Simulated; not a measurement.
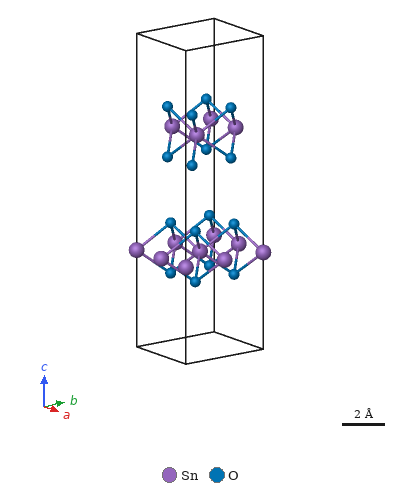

The structure (ball-and-stick view of the 2 × 2 repeat of the cell, with the vacuum cut short, seen slightly off an axis). Near neighbours in the crystal (not all of them lie inside the picture): Sn has 6 O at 2.17 Å; O has 3 Sn at 2.17 Å.

Single-point calculation of SnO2

The run: single-point calculation of SnO2 (slab, 6 atoms in the cell). Method and program: DFT PBE+D3(BJ), scalar-relativistic, plane waves, PAW, PAW set soft_1, no spin polarisation.

**Input**
```yaml
crystal:
  lattice:
    - [3.0899079912, 0.0, 0.0]
    - [-1.5449539956, 2.6759388157, 0.0]
    - [0.0, 0.0, 22.421462272]
  atoms:
    - { symbol: Sn, position: [0.0, 0.0, 0.2555750155] }
    - { symbol: O, position: [0.3333333333, 0.6666666667, 0.3104494725] }
    - { symbol: O, position: [0.3333333333, 0.6666666667, 0.2007005585] }
    - { symbol: Sn, position: [0.2222222222, -0.2222222222, 0.5169643515] }
    - { symbol: O, position: [0.5555555556, 0.4444444444, 0.5718388086] }
    - { symbol: O, position: [0.5555555556, 0.4444444444, 0.4620898945] }
basis:
  ecutwfc: 420
kpoints:
  mp_grid: { grid: [9, 9, 1] }
hamiltonian:
  xc: pbe
  pseudopotentials: { kind: paw, paw: { folder: soft_1 } }
  dispersion: d3bj
scf:
  occupations: { method: gaussian, width: 0.05 }
output:
  forces: true
  eigenvalues: true
  write_density: true
  write_potential: true
  elf: true
  volumetric_format: npy
efield:
  axis: 3
  dipole_correction: true
  ramp_width: 0.04
```

Launched with:
```bash
dft run input.yaml --threads 1 --pin off --max-ram 3072MiB --backend cpu --events-out ev --progress --plain --runs-dir out
```

**Log**
```
Engine: dft, aarch64-unknown-linux-gnu
Pseudopotentials: kind: paw
Pseudopotential: Sn, paw, valence charge 14, recommended cutoff 420 eV (normal), [file]
Pseudopotential: O, paw, valence charge 6, recommended cutoff 420 eV (normal), [file]
Functional definition: PBE
  parameter kappa = 0.804
  parameter beta = 0.06672455060314922
  exchange = pbe_x(kappa = kappa, mu = beta*pi^2/3)
  correlation = pbe_c(beta = beta)
Crystal: 6 atoms, lattice volume = 185.390 Å³
Basis set: ecut = 420 eV, 3615 PW (Γ), exchange–correlation on 48×48×300 points (8 copies of the dense FFT grid, shifted against one another)
Bands: 32, of which v1, the nominal top of the filled ones, is band 26 counted from 1 (25 counted from 0)
Symmetry: 2 space group operations
Space group: Cm (ITA 8), of the structure as read, at distance tolerance 5.7e-5 Å
k-points: 25 of 81 (time reversal used)
Non-local potential: Sn, projectors of the file, l = 0: 2, l = 1: 2, l = 2: 2, l = 3: 1
Non-local potential: O, projectors of the file, l = 0: 2, l = 1: 2, l = 2: 1
PAW form: soft (Blöchl's): semilocal exchange-correlation on the pseudo side does not see the compensation charge
PAW one-centre angular grid: Sn, 590 points (default); XC on 64 Gauss nodes
PAW one-centre angular grid: O, 110 points (default); XC on 64 Gauss nodes
Initial density: superposition of atomic densities (neutral atoms: chi_scale 0, normalization atom)
Initial wavefunctions: pseudopotential atomic-orbital guess
Functional: x = pbe(κ = 0.804, μ = 0.2195149727645171), c = pbe(β = 0.06672455060314922)
SCF iter   1: F=—  HF=-14321.005780 eV  |F-HF|=—  |Δ(HF+E_count)|=         —  Δρ=9.98e-2  dr2=2.23e1  ethr=3.10e-3  p=0.000 e·Å  D=2.14e-8 V/Å  ΔV_dip=-0.00 eV  dr2_dipole=2.99e-9  V_vac-E_F(+/−)=9.51/9.51 eV  ⟨swp⟩=7.8  Hψ=4072  notcnv=0
efield: sawtooth ramp at fractional position 0.8663 (placed from the atoms, in the widest stretch of the axis that holds none; the zero of the levels goes with the place), width 0.0400; the density the first Hamiltonian is built on has a dipole p = 0.000 e·Å; the dipole correction subtracts the counter field D = 2.14e-8 V/Å, which shifts the + side's vacuum level by -0.00 eV against the − side's; the planar-averaged density in the ramp window peaks in size at 7.8e-7 e/Å³
preconditioner: auto → none  [insulator: Δε(μ)=2.378 eV  Ē_g=17.759 eV  σ=0.050 eV  W_gap=1.00  n_scr=14 (ndim 8)  ℏωp=19.7 eV  f_vac=0.542  D(μ)=0.00/eV (n_scr^D=0)  ε∞_Penn≈2.2]
SCF iter   2: F=—  HF=-14317.978982 eV  |F-HF|=—  |Δ(HF+E_count)|=    3.03e0  Δρ=8.51e-2  dr2=1.10e1  ethr=3.10e-3  p=-0.000 e·Å  D=-3.82e-5 V/Å  ΔV_dip=0.00 eV  dr2_dipole=1.50e-6  V_vac-E_F(+/−)=7.74/7.74 eV  ⟨swp⟩=4.1  Hψ=2485  notcnv=0  defer=50
preconditioner: auto → LDOS  [insulator: Δε(μ)=0.493 eV  Ē_g=18.144 eV  σ=0.050 eV  W_gap=0.69  n_scr=14 (ndim 8)  ℏωp=19.7 eV  f_vac=0.559  D(μ)=2.24/eV (n_scr^D=10)  ε∞_Penn≈2.2  β→1.0]
SCF iter   3: F=—  HF=-14315.152478 eV  |F-HF|=—  |Δ(HF+E_count)|=    2.83e0  Δρ=9.33e-3  dr2=9.64e-2  ethr=3.10e-3  p=-0.000 e·Å  D=-2.16e-4 V/Å  ΔV_dip=0.00 eV  dr2_dipole=1.42e-7  V_vac-E_F(+/−)=8.39/8.39 eV  ⟨swp⟩=4.4  Hψ=2168  notcnv=0  defer=46
SCF iter   4: F=—  HF=-14315.148732 eV  |F-HF|=—  |Δ(HF+E_count)|=   3.75e-3  Δρ=1.58e-3  dr2=5.20e-3  ethr=1.85e-4  p=0.000 e·Å  D=1.65e-4 V/Å  ΔV_dip=-0.00 eV  dr2_dipole=4.63e-7  V_vac-E_F(+/−)=8.21/8.21 eV  ⟨swp⟩=2.3  Hψ=1490  notcnv=0  defer=48
SCF iter   5: F=—  HF=-14315.147342 eV  |F-HF|=—  |Δ(HF+E_count)|=   1.39e-3  Δρ=5.77e-4  dr2=4.81e-4  ethr=1.00e-5  p=-0.001 e·Å  D=-6.33e-4 V/Å  ΔV_dip=0.01 eV  dr2_dipole=8.68e-7  V_vac-E_F(+/−)=8.17/8.16 eV  ⟨swp⟩=3.0  Hψ=1543  notcnv=0  defer=48
SCF iter   6: F=—  HF=-14315.147386 eV  |F-HF|=—  |Δ(HF+E_count)|=   4.40e-5  Δρ=3.42e-4  dr2=2.14e-4  ethr=9.24e-7  p=0.000 e·Å  D=4.69e-6 V/Å  ΔV_dip=-0.00 eV  dr2_dipole=5.34e-8  V_vac-E_F(+/−)=8.15/8.15 eV  ⟨swp⟩=2.9  Hψ=1536  notcnv=0  defer=48
SCF iter   7: F=—  HF=-14315.147361 eV  |F-HF|=—  |Δ(HF+E_count)|=   2.55e-5  Δρ=1.29e-4  dr2=2.95e-5  ethr=4.12e-7  p=-0.000 e·Å  D=-1.41e-4 V/Å  ΔV_dip=0.00 eV  dr2_dipole=4.55e-11  V_vac-E_F(+/−)=8.16/8.15 eV  ⟨swp⟩=2.2  Hψ=920  notcnv=0  defer=48
SCF iter   8: F=—  HF=-14315.147424 eV  |F-HF|=—  |Δ(HF+E_count)|=   6.34e-5  Δρ=2.03e-5  dr2=5.41e-7  ethr=5.67e-8  p=-0.000 e·Å  D=-1.99e-4 V/Å  ΔV_dip=0.00 eV  dr2_dipole=1.45e-8  V_vac-E_F(+/−)=8.16/8.15 eV  ⟨swp⟩=2.6  Hψ=1247  notcnv=0  defer=48
SCF iter   9: F=-14315.147425 eV  HF=-14315.147425 eV  |F-HF|=6.14e-8  |Δ(HF+E_count)|=   4.25e-7  Δρ=4.93e-6  dr2=4.84e-8  ethr=1.92e-10  p=-0.000 e·Å  D=-2.05e-4 V/Å  ΔV_dip=0.00 eV  dr2_dipole=1.24e-8  V_vac-E_F(+/−)=8.16/8.15 eV  ⟨swp⟩=23.9  Hψ=8922  notcnv=0
SCF 1 converged in 9 iterations: F = -14315.147425 eV  dr2 = 4.84e-8
  greatest PAW one-centre occupation: 0.995 electrons in one spin orbital (limit 2), on the Sn atom at site 3 (counted from 0), in its partial waves of l = 2
WARN: The output density's exchange-correlation potential varies sharply where the density is thin. Do not read a vacuum level from v_tot or v_xc, or from such a field of the output density. On a cell that repeats whose density bears no net charge and no dipole along the vacuum's axis use v_es (v_loc + v_h of the components); under efield.dipole_correction with no amplitude use v_es + v_field, which holds any external_charges[].barrier, or the levels of the report's work_function block, which leave it out; under a non-zero efield.amplitude the vacuum is tilted and has no level; on a cell that repeats and bears such a dipole with no correction it is tilted too, and efield.dipole_correction with no amplitude gives each side of its ramp a level where efield: is served; in a cell that repeats whose density bears a net charge (total_charge, or a fill off its count) it is curved and has none; of a slab under crystal.periodic whose density bears no net charge use v_es, which has a level on each side, short of where the two are joined; of another it falls or rises all the way out and has none; of a slab beside external_charges read slab_vacuum_level instead, which it has where they leave it neutral. The grid or the basis barely resolves most such structure, and the values can differ between equally converged runs; as a rule a tighter scf.convergence.dr2_threshold does not remove it. Where the density itself ripples (under the LDA too) a higher basis.ecutwfc lessens it. The files hold the spikes' plane waves up to the density's cutoff. Files: v_tot_of_output_density and the like, and their columns of v_z.tsv (output.write_potential); v_xc_of_output_density and the like, and their columns of v_comp_z.tsv (output.write_potential_components). Measured: with its Gaussian average of σ = 0.25 Å subtracted twice, the exchange-correlation potential is over 0.1 eV at 60 of the grid points where the equally averaged density (valence and model cores) is under 1e-3 e/Å³, and 0.163 eV at the most among them, at an averaged density of 6.7e-7 e/Å³. The input density's (outcome.potential() and, of a run that writes arrays, v_tot and v_xc) is over 0.1 eV, so measured, at 532 points of its own thin density, 0.214 eV at the most. See output.write_potential in the manual, Limitations
SCF converged after 9 iterations
Free energy (F): -14315.147425 eV
Harris-Foulkes:  -14315.147425 eV  (|F-HF|=6.14e-8)
Internal energy: -14315.147425 eV  (E = F + TS)
E sigma→0 (E₀):  -14315.147425 eV
Fermi energy:    -1.133249 eV
Dipole field:    D = -0.000049 V/Å  (p = -0.000050 e·Å, saw-weighted, corrected)
Work function:   Φ+ = 8.1553 eV   Φ− = 8.1542 eV
Levels:          The Fermi level and band energies are counted from a zero that moves with the ramp; work functions are not
--- Per-component energies (eV) ---
  E_band       = -687.667653
  E_kinetic    = 1007.785124
  E_local      = -35406.701861  (includes V_loc(G=0)·N_el)
  E_nonlocal   = 498.980802
  E_hartree    = 17280.470408
  E_xc         = -535.262924
  E_vxc        = -522.754093  (∫ρ·V_xc dr)
  E_paw        = -9393.679587  (= ΣΔE_a)
  E_vpaw       = -825.923208  (= ΣTr[D̂ρ^β])
  E_aug_tail   = 0.003390  (compensation charges beyond the density's cutoff)
  E_efield     = 0.000000  (sawtooth field / dipole correction)
  E_vefield    = 0.000000  (∫n·V_field dr)
  E_ewald      = 12234.096572
  E_disp       = -0.839349  (pairwise vdW)
  E_smearing   = -0.000000  (= −TS)
  E_closure    = 0.000000  (closes the sum)
  Σ components = -14315.147425   (vs F -14315.147425, Δ=0.00e0)
--- Forces (eV/Å), atoms counted from 1 ---
  atom   1  Sn     0.00043653    -0.00025203     0.04210633
  atom   2  O     -0.00622158     0.00359203     0.02034281
  atom   3  O      0.00094990    -0.00054843     0.00465574
  atom   4  Sn     0.00099325    -0.00057345    -0.04260183
  atom   5  O     -0.00072861     0.00042067    -0.00445934
  atom   6  O      0.00456942    -0.00263815    -0.02004634
  max |Σ_I F_I| component: 2.64e-6 eV/Å
--- Band table (eV; the first three rows and the last of 25) ---
  k-point 0: bands = ["-22.1992", "-22.1992", "-22.1947", "-22.1946", "-22.1269", "-22.1223", "-21.8650", "-21.8649", "-21.8604", "-21.8603", "-19.9461", "-19.9362", "-18.2445", "-18.2288", "-7.0975", "-7.0294", "-2.8054", "-2.8049", "-2.8004", "-2.7991", "-2.2730", "-2.2536", "-2.2535", "-2.2490", "-2.2475", "-2.0279", "-0.8485", "-0.6476", "4.2255", "4.4643", "6.7091", "6.9383"]
  k-point 1: bands = ["-22.2658", "-22.2612", "-22.1602", "-22.1556", "-22.0704", "-22.0657", "-21.9445", "-21.9398", "-21.8722", "-21.8677", "-19.7923", "-19.7827", "-18.0898", "-18.0747", "-7.1467", "-7.0933", "-3.4750", "-3.4149", "-2.9689", "-2.9634", "-2.7091", "-2.7016", "-2.2749", "-2.2690", "-2.1871", "-1.9500", "-0.1556", "-0.0197", "4.8055", "5.0387", "6.9386", "7.1720"]
  k-point 2: bands = ["-22.3867", "-22.3821", "-22.1242", "-22.1196", "-22.0599", "-22.0553", "-21.9717", "-21.9670", "-21.8907", "-21.8861", "-19.3769", "-19.3678", "-17.7123", "-17.6987", "-7.3952", "-7.3741", "-4.3903", "-4.2888", "-3.6502", "-3.6344", "-3.3682", "-3.3624", "-2.3278", "-2.3214", "-1.9897", "-1.7866", "0.8938", "0.9687", "5.9101", "5.9646", "6.0816", "6.3127"]
  k-point 24: bands = ["-22.5773", "-22.5727", "-22.4042", "-22.3997", "-21.9254", "-21.9207", "-21.8656", "-21.8610", "-21.8183", "-21.8137", "-18.4441", "-18.4387", "-17.0251", "-17.0188", "-8.4874", "-8.4799", "-5.0388", "-5.0328", "-4.9481", "-4.9082", "-4.0717", "-4.0627", "-2.4273", "-2.4146", "-1.5707", "-1.5099", "2.2339", "2.2702", "3.1618", "3.2185", "7.9343", "8.0164"]
```

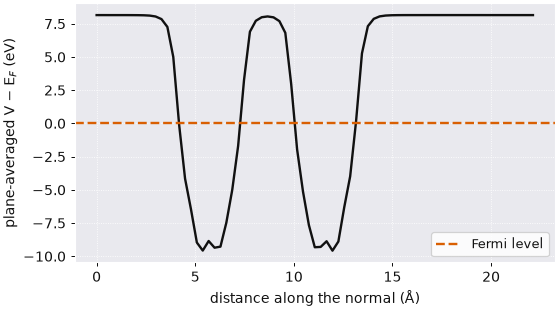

Plane average of the electrostatic potential energy of an electron across the cell, from the Fermi level. The vacuum level lies 8.16 eV above the Fermi level.

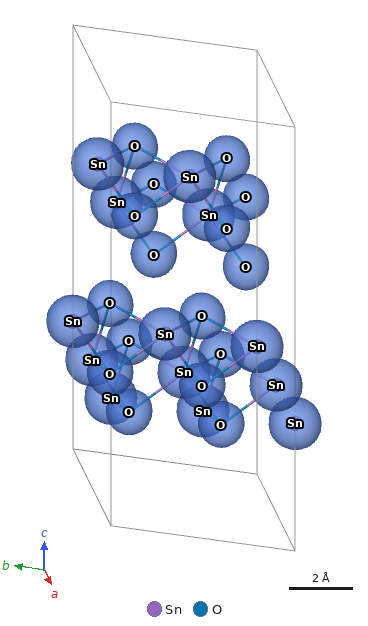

Isosurface of the valence charge density (pseudo) at 1 e/Å³ (blue), seen at an oblique angle. Sticks mark near contacts. At this value the density breaks into separate islands; it holds about 70 % of the electrons treated as valence (semicore included). It is pinched off along the Sn–O (2.17 Å) contacts. On the grid the lowest density along these lines, outside the cores, is 0.54 e/Å³ (Sn–O, 2.17 Å). The fields are those of the smooth PAW valence density.

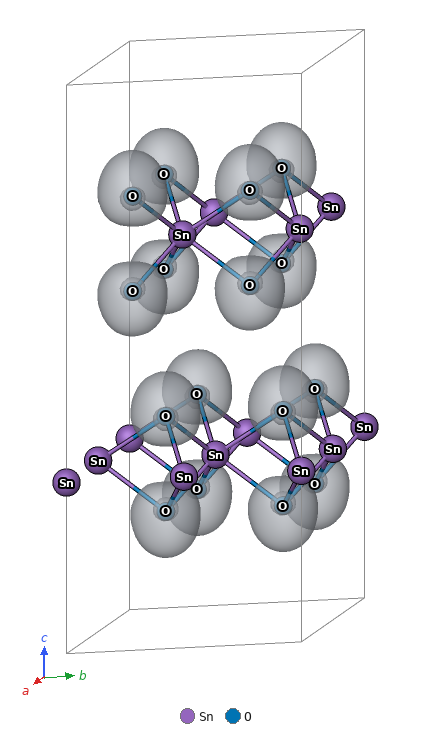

Isosurface of the electron localisation function at 0.65 (grey), seen slightly off an axis. Core shells and regions of very low density are left out. Sticks mark near contacts. Counts are for one cell; the picture repeats the cell along the surface.  Values along the shortest contacts: Sn–O (2.17 Å): the ELF is about 0.30 at the midpoint.

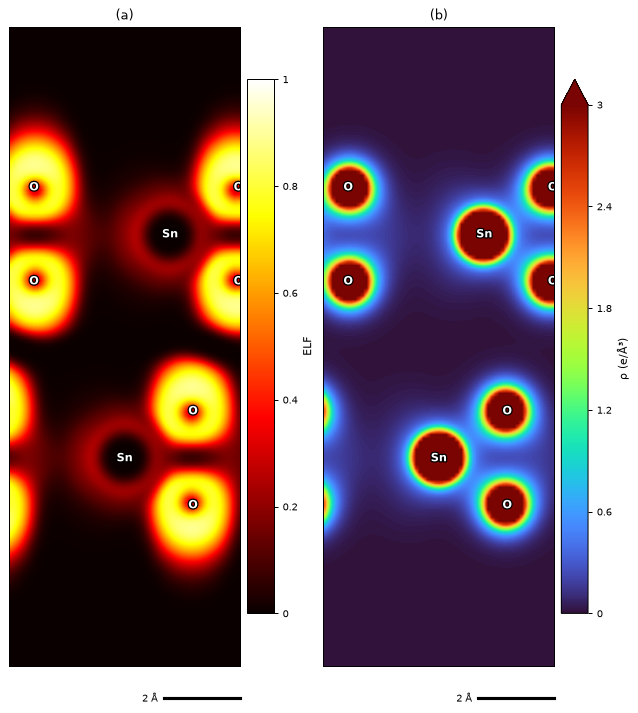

(a) electron localisation function; (b) valence charge density (pseudo) on the (110) plane of the calculation cell, a cut from vacuum to vacuum. The section cuts through Sn and O sites. Sn–O (2.17 Å): ρ is about 0.54 e/Å³ halfway; the ELF is about 0.30 at the midpoint. The density dies away to nearly zero in the vacuum.

**Results in brief**

- outcome: converged
- electrons treated: 52
- free energy: −14315.1474 eV
- work function, top face: 8.16 eV
- work function, bottom face: 8.15 eV
- Fermi energy: −1.133 eV
- gap on the k-point mesh: 0.57 eV
- work function (upper face): 8.16 eV
- largest force (length of the vector): 0.043 eV/Å
- hardware: 1 thread of Arm Neoverse V2, 24 GiB of memory available, shared host
- wall time: 19 s
- peak memory: 0.41 GiB

**Remarks**

The program warns: the exchange-correlation potential is rough where the density is thin.
